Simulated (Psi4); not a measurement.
# SiH$_{4}$O$_{4}$ (charge +1): single-point calculation

SiH$_{4}$O$_{4}$, charge +1, multiplicity 2, computed with PBE/def2-SVP, UKS (Psi4 1.11).

The run did not end well. The geometry is that of the parent species in another charge or spin state. The geometry comes from this level: PBE0-D4/def2-TZVP.

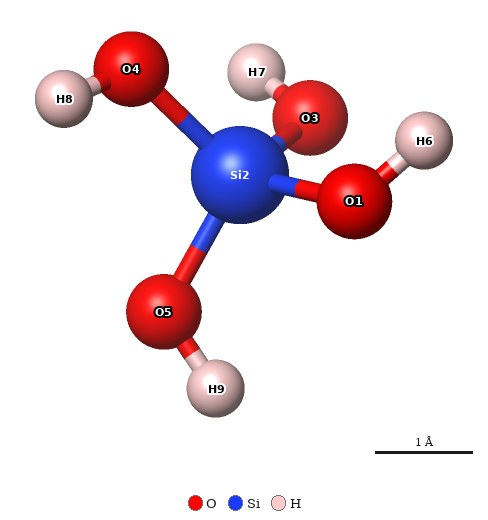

Figure 1. The structure as given in the input (ball-and-stick view, seen at a tilt; atoms are numbered from 1 in the order of the input).

**The input (calc.py)**
```python
import psi4

psi4.set_memory('2200 MB')
psi4.set_num_threads(1)
psi4.set_output_file('run.log', False)

with open('h4o4si.xyz') as f:
    atoms = ''.join(f.readlines()[2:])
molecule = psi4.geometry('1 2\n' + atoms + 'symmetry c1\nno_reorient\nno_com')

psi4.set_options({
    'basis': 'def2-SVP',
    'reference': 'uks',
    'puream': True,
    'e_convergence': 1e-09,
    'd_convergence': 1e-08,
    'scf_type': 'pk',
    'dft_radial_points': 99,
    'dft_spherical_points': 590,
    'maxiter': 100,
})

energy_value, wavefunction = psi4.energy('PBE', molecule=molecule, return_wfn=True)
psi4.oeprop(wavefunction, 'QUADRUPOLE', 'MAYER_INDICES', 'DIPOLE')
print('E =', round(energy_value, 9))
```

**File h4o4si.xyz**
```
9
H4O4Si
O     -0.969050     0.776350    -1.057560
Si     0.000010     0.000030    -0.000040
O      1.527610     0.433680    -0.372150
O     -0.043140    -1.629280    -0.059900
O     -0.515400     0.419370     1.489460
H     -0.639460     0.869750    -1.952330
H      2.226280    -0.135170    -0.046190
H     -0.768040    -2.056130     0.398680
H     -0.818790     1.321420     1.600040
```

Machine: 1 thread of Intel Xeon (Granite Rapids), 64 GiB of memory available, shared host.

Launch command:
```bash
python calc.py
```

**Output**
```
h
    h
    h

    -----------------------------------------------------------------------

    Memory:     2.0 GiB
    Threads:    1
                ecpint, einsums, f̶o̶r̶t̶e̶, gauxc, gcp, g̶d̶m̶a̶, geometric, g̶p̶u̶_̶d̶f̶c̶c̶,
                i̶n̶t̶e̶g̶r̶a̶t̶o̶r̶x̶x̶, i̶p̶i̶, libefp, m̶d̶i̶, m̶p̶2̶d̶, m̶r̶c̶c̶, ooo,
                o̶p̶e̶n̶f̶e̶r̶m̶i̶o̶n̶p̶s̶i̶4̶, pcmsolver, p̶s̶i̶4̶f̶o̶c̶k̶c̶i̶, p̶s̶i̶x̶a̶s̶,
                p̶y̶e̶i̶n̶s̶u̶m̶s̶, r̶e̶s̶p̶, s̶i̶m̶i̶n̶t̶, s̶n̶s̶m̶p̶2̶,
                v̶2̶r̶d̶m̶_̶c̶a̶s̶s̶c̶f̶

   => Loading Basis Set <=

    Name: DEF2-SVP
    Role: ORBITAL
    Keyword: BASIS

         ---------------------------------------------------------
                                   SCF
                              UKS Reference
                        1 Threads,   2098 MiB Core
         ---------------------------------------------------------

  ==> Geometry <==

    Molecular point group: c1
    Full point group: C1

    Geometry (in Angstrom), charge = 1, multiplicity = 2:

       Center              X                  Y                   Z               Mass
    ------------   -----------------  -----------------  -----------------  -----------------
         O           -0.969050000000     0.776350000000    -1.057560000000    15.994914619570
         SI           0.000010000000     0.000030000000    -0.000040000000    27.976926534650
         O            1.527610000000     0.433680000000    -0.372150000000    15.994914619570
         O           -0.043140000000    -1.629280000000    -0.059900000000    15.994914619570
         O           -0.515400000000     0.419370000000     1.489460000000    15.994914619570
         H           -0.639460000000     0.869750000000    -1.952330000000     1.007825032230
         H            2.226280000000    -0.135170000000    -0.046190000000     1.007825032230
         H           -0.768040000000    -2.056130000000     0.398680000000     1.007825032230
         H           -0.818790000000     1.321420000000     1.600040000000     1.007825032230

  Running in c1 symmetry.

  Rotational constants: A =      0.13812  B =      0.13812  C =      0.12358 [cm^-1]
  Rotational constants: A =   4140.79494  B =   4140.76981  C =   3704.82867 [MHz]
  Nuclear repulsion =  269.977267005942565

  Charge       = 1
  Multiplicity = 2
  Electrons    = 49
  Nalpha       = 25
  Nbeta        = 24

  ==> Algorithm <==

  SCF Algorithm Type is PK.
  DIIS enabled.
  MOM disabled.
  Fractional occupation disabled.
  Guess Type is SAD.
  Energy threshold   = 1.00e-09
  Density threshold  = 1.00e-08
  Integral threshold = 1.00e-12

  ==> Primary Basis <==

  Basis Set: DEF2-SVP
    Blend: DEF2-SVP
    Number of shells: 44
    Number of basis functions: 94
    Number of Cartesian functions: 99
    Spherical Harmonics?: true
    Max angular momentum: 2

  ==> DFT Potential <==

   => LibXC <=

    Version 7.1.2

   => Composite Functional: PBE <=

    PBE GGA Exchange-Correlation Functional

    Deriv               =              1
    GGA                 =           TRUE
    Meta                =          FALSE

    Exchange Hybrid     =          FALSE
    MP2 Hybrid          =          FALSE

   => Exchange Functionals <=

    1.0000     XC_GGA_X_PBE

   => Correlation Functionals <=

    1.0000     XC_GGA_C_PBE

   => LibXC Density Thresholds  <==

    XC_GGA_C_PBE:  1.00E-12
    XC_GGA_X_PBE:  1.00E-15

   => Molecular Quadrature <=

    Radial Scheme          =       TREUTLER
    Pruning Scheme         =           NONE
    Nuclear Scheme         =       TREUTLER

    Blocking Scheme        =         OCTREE
    BS radius alpha        =              1
    Pruning alpha          =              1
    Radial Points          =             99
    Spherical Points       =            590
    Total Points           =         499766
    Total Blocks           =           3550
    Max Points             =            256
    Max Functions          =             92
    Weights Tolerance      =       1.00E-15

  ==> Integral Setup <==

  Using in-core PK algorithm.
   Calculation information:
      Number of atoms:                   9
      Number of AO shells:              44
      Number of primitives:             86
      Number of atomic orbitals:        99
      Number of basis functions:        94

      Integral cutoff                 1.00e-12
      Number of threads:                 1

  Performing in-core PK
  Using 19940690 doubles for integral storage.
  We computed 454625 shell quartets total.
  Whereas there are 490545 unique shell quartets.

  ==> DiskJK: Disk-Based J/K Matrices <==

    J tasked:                  Yes
    K tasked:                   No
    wK tasked:                  No
    Memory [MiB]:              595
    Schwarz Cutoff:          1E-12

  Cached 50.0% of DFT collocation blocks in 0.496 [GiB].

  Minimum eigenvalue in the overlap matrix is 2.2730889556E-02.
  Reciprocal condition number of the overlap matrix is 5.1723418657E-03.
    Using symmetric orthogonalization.

  ==> Pre-Iterations <==

  SCF Guess: Superposition of Atomic Densities via on-the-fly atomic UHF (no occupation information).

   -------------------------
    Irrep   Nso     Nmo
   -------------------------
     A         94      94
   -------------------------
    Total      94      94
   -------------------------

  ==> Iterations <==

                        Total Energy        Delta E     RMS |[F,P]|

   @UKS iter SAD:  -591.72344553885557   -5.91723e+02   0.00000e+00
   @UKS iter   1:  -591.43142789713431    2.92018e-01   1.07785e-02 ADIIS/DIIS
   @UKS iter   2:  -590.64580673724322    7.85621e-01   1.80603e-02 ADIIS/DIIS
   @UKS iter   3:  -591.65535324055281   -1.00955e+00   5.97018e-03 ADIIS/DIIS
   @UKS iter   4:  -591.71237656847563   -5.70233e-02   4.53390e-03 ADIIS/DIIS
   @UKS iter   5:  -591.75995829979729   -4.75817e-02   2.87224e-03 ADIIS/DIIS
   @UKS iter   6:  -591.74950261443860    1.04557e-02   3.22988e-03 ADIIS/DIIS
   @UKS iter   7:  -591.76543805819654   -1.59354e-02   2.64026e-03 ADIIS/DIIS
   @UKS iter   8:  -591.76024335331829    5.19470e-03   2.87044e-03 ADIIS/DIIS
   @UKS iter   9:  -591.76163498621372   -1.39163e-03   2.80945e-03 ADIIS/DIIS
[... 81 lines of further cycles ...]
   @UKS iter  91:  -591.78086588998985    2.68511e-03   2.14553e-03 ADIIS/DIIS
   @UKS iter  92:  -591.79162678038415   -1.07609e-02   1.69386e-03 ADIIS/DIIS
   @UKS iter  93:  -591.80551720658013   -1.38904e-02   6.99114e-04 ADIIS/DIIS
   @UKS iter  94:  -591.80434401257241    1.17319e-03   8.34961e-04 ADIIS/DIIS
   @UKS iter  95:  -591.80289572953086    1.44828e-03   9.76678e-04 ADIIS/DIIS
   @UKS iter  96:  -591.80452317072195   -1.62744e-03   8.16440e-04 ADIIS/DIIS
   @UKS iter  97:  -591.80625012248277   -1.72695e-03   6.00582e-04 ADIIS/DIIS
   @UKS iter  98:  -591.80737576915658   -1.12565e-03   4.01002e-04 ADIIS/DIIS
   @UKS iter  99:  -591.80827393632705   -8.98167e-04   7.20690e-06 DIIS
   @UKS iter 100:  -591.80825781466854    1.61217e-05   5.41218e-05 DIIS

PsiException: Could not converge SCF iterations in 100 iterations.

  Failed to converge.
```

**Standard output**
```
psi4.driver.p4util.exceptions.SCFConvergenceError: Could not converge SCF iterations in 100 iterations.
```

**Outcome**

- outcome: not converged
- wall time: 2.1 min
- peak memory: 0.9 GiB

**Diagnosis**

The run did not converge: “psi4.driver.p4util.exceptions.SCFConvergenceError: Could not converge SCF iterations in 100 iterations.” Its last values are not results.
